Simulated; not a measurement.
# States layer by layer in 2H-WTe₂ bilayer, 2H (AA')

The density of states of 2H-WTe₂ bilayer, 2H (AA'), projected onto the atoms of each layer (PBEsol-D3(BJ), 18 × 18 k-points in the plane). Symbols along the top name the layers, the dashed line is the valence edge. The brightest or darkest 1 % of values share one colour.

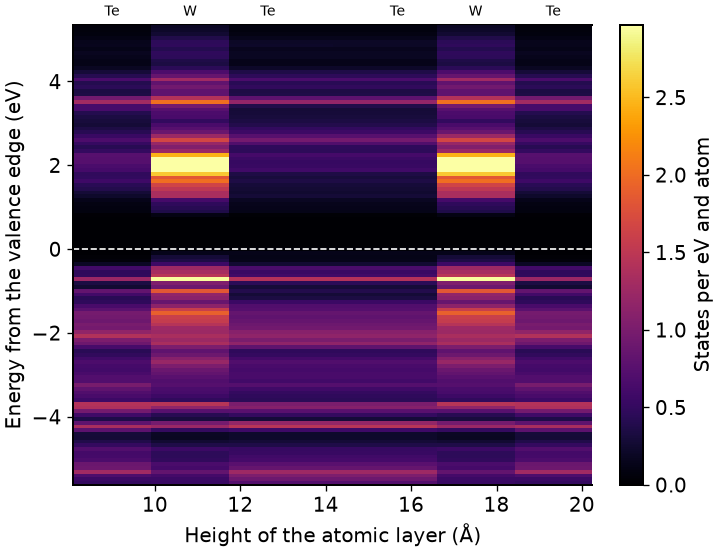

On this mesh of k-points the gap is 0.85 eV, and no layer has states in it. In the top 1 eV of the valence band the W layers at 10.8 and 17.5 Å have the most states per atom (1.01 per eV), in the lowest 1 eV of the conduction band the W layers at 10.8 and 17.5 Å (1.19). Spin–orbit coupling is left out. The sheet is a model: the run doesn't tell whether it can be made.

Unless a measurement is named, the values are calculated.

Run time: 28 s on 4 threads of Intel Xeon Platinum 8488C (Sapphire Rapids), shared host (SCF, bands and DOS, PBEsol-D3(BJ), Te2W, 6 atoms, k-mesh 18×18×1, cutoff 420 eV).
